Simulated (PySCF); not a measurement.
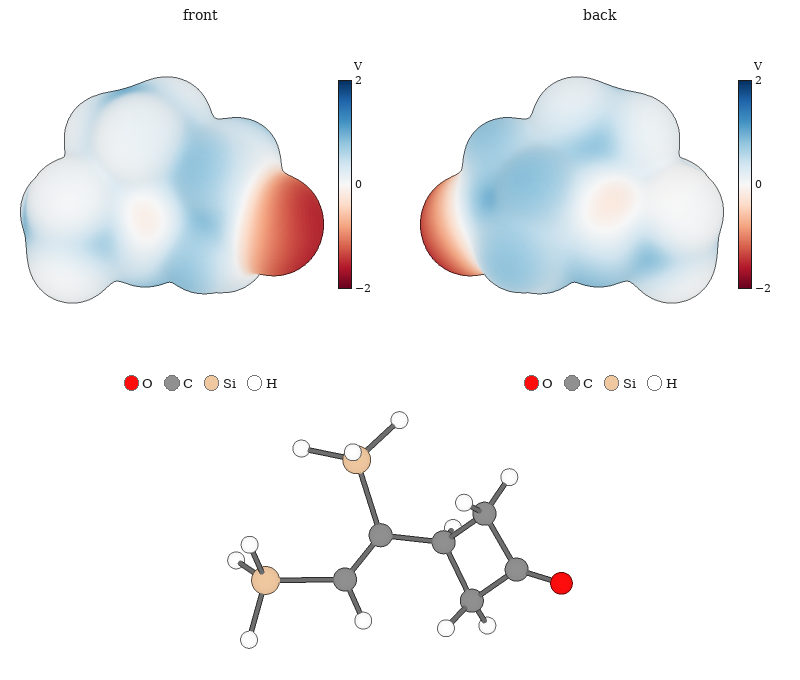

The picture shows: C6H12OSi2 (SMILES O=C1CC(/C([SiH3])=C/[SiH3])C1). The molecular electrostatic potential painted on the density surface at 0.001 e/bohr³, seen from the front and from behind; the colour scale runs from red (negative) to blue (positive). The bare structure is drawn below in the same view.

Geometry: GFN2-xTB.

Level of theory: PySCF 2.14.0, PBE0/pcSseg-1, SCF density, gas phase, non-relativistic.

```yaml
atoms:
  - { symbol: O, position_ang: [-3.9005, -1.2204, -0.3286] }
  - { symbol: C, position_ang: [-2.8176, -0.7843, -0.0678] }
  - { symbol: C, position_ang: [-2.1275, 0.5327, -0.3434] }
  - { symbol: C, position_ang: [-1.0167, 0.1066, 0.6456] }
  - { symbol: C, position_ang: [0.4044, 0.2538, 0.1755] }
  - { symbol: Si, position_ang: [0.8200, 1.9163, -0.6326] }
  - { symbol: C, position_ang: [1.2969, -0.7190, 0.3719] }
  - { symbol: Si, position_ang: [3.1078, -0.7477, -0.1304] }
  - { symbol: C, position_ang: [-1.6394, -1.3079, 0.7194] }
  - { symbol: H, position_ang: [-1.7854, 0.6067, -1.3750] }
  - { symbol: H, position_ang: [-2.7041, 1.4242, -0.1044] }
  - { symbol: H, position_ang: [-1.1215, 0.6349, 1.5983] }
  - { symbol: H, position_ang: [-0.1522, 2.9087, -0.1633] }
  - { symbol: H, position_ang: [2.1677, 2.3338, -0.2496] }
  - { symbol: H, position_ang: [0.7160, 1.7980, -2.0907] }
  - { symbol: H, position_ang: [0.9571, -1.6171, 0.8826] }
  - { symbol: H, position_ang: [3.9176, -0.0281, 0.8579] }
  - { symbol: H, position_ang: [3.2896, -0.1511, -1.4552] }
  - { symbol: H, position_ang: [3.5279, -2.1528, -0.1626] }
  - { symbol: H, position_ang: [-1.8628, -1.7164, 1.7031] }
  - { symbol: H, position_ang: [-1.0863, -2.0539, 0.1488] }
```

Describe the electrostatic potential map.

Answer. The most negative region (about −1.5 V, or −35 kcal/mol for a unit charge) lies over O1, the most positive (about +0.8 V, or +18 kcal/mol for a unit charge) over the C, H and Si atoms. O1 is a likely acceptor of a hydrogen bond.

What dipole moment does the calculation give?

Answer. Its dipole moment is 2.42 D.

The PBE0/pcSseg-1 NMR shielding run behind this (21 atoms in its input) took 70 s of wall time on one thread of Arm Neoverse V1, with a peak memory of 1.1 GiB. The host was shared with other jobs, which can slow a run.
